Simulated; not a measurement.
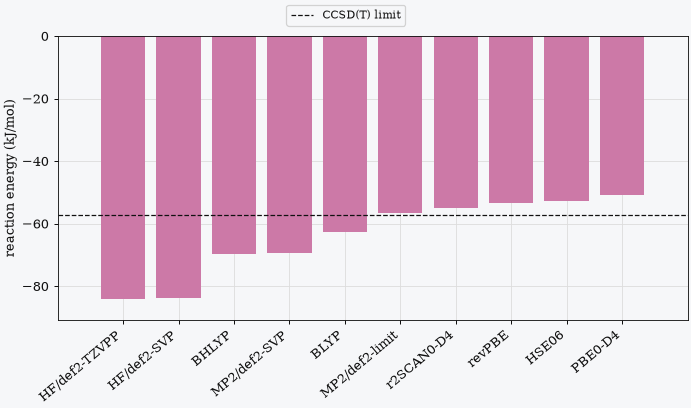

Electronic reaction energy of C₂H₅FGaI (FC(I)[CH2][GaH2]) + CH₄BNS (NB1CS1) → CH₅BGaNS ([GaH2][NH]B1CS1) + C₂H₄FI (CC(F)I) (SMILES in brackets) at several levels (functionals in def2-TZVPP unless a basis is named), isolated molecules at PBE0-D4 triple-zeta geometries, minima by their frequencies, no zero-point or thermal terms. The line is frozen-core CCSD(T) at the basis limit (MP2 extrapolated from triple and quadruple zeta, plus CCSD(T) less MP2 in a smaller set). No dispersion term is added to BHLYP, BLYP, revPBE and HSE06. The distance of HF/def2-SVP and MP2/def2-SVP to the limit includes basis error. Core potentials past Kr. The limit lies 4.6 kJ/mol from CCSD(T)/def2-TZVPP, so the line itself is uncertain by a part of that.

Which level comes closest to the line (CCSD(T) limit), and which misses most?

Answer. Closest MP2/def2-limit (−56.6 kJ/mol), against −57.4 kJ/mol; farthest HF/def2-TZVPP (−84.2 kJ/mol).

Give the values.

Answer.
```tsv
level	kJ/mol	less CCSD(T) limit
HF/def2-TZVPP	−84.2	−26.8
HF/def2-SVP	−83.7	−26.4
BHLYP	−69.7	−12.4
MP2/def2-SVP	−69.2	−11.8
BLYP	−62.7	−5.3
MP2/def2-limit	−56.6	0.8
r2SCAN0-D4	−54.9	2.4
revPBE	−53.5	3.9
HSE06	−52.8	4.6
PBE0-D4	−50.9	6.5
CCSD(T) limit	−57.4	0.0
```

Caveats: no scalar relativity up to krypton; outer-core shells are correlated without core-valence functions, which makes the correlated values less sure; spin-orbit coupling is left out, and with I it can shift these values; one conformer of each flexible molecule.
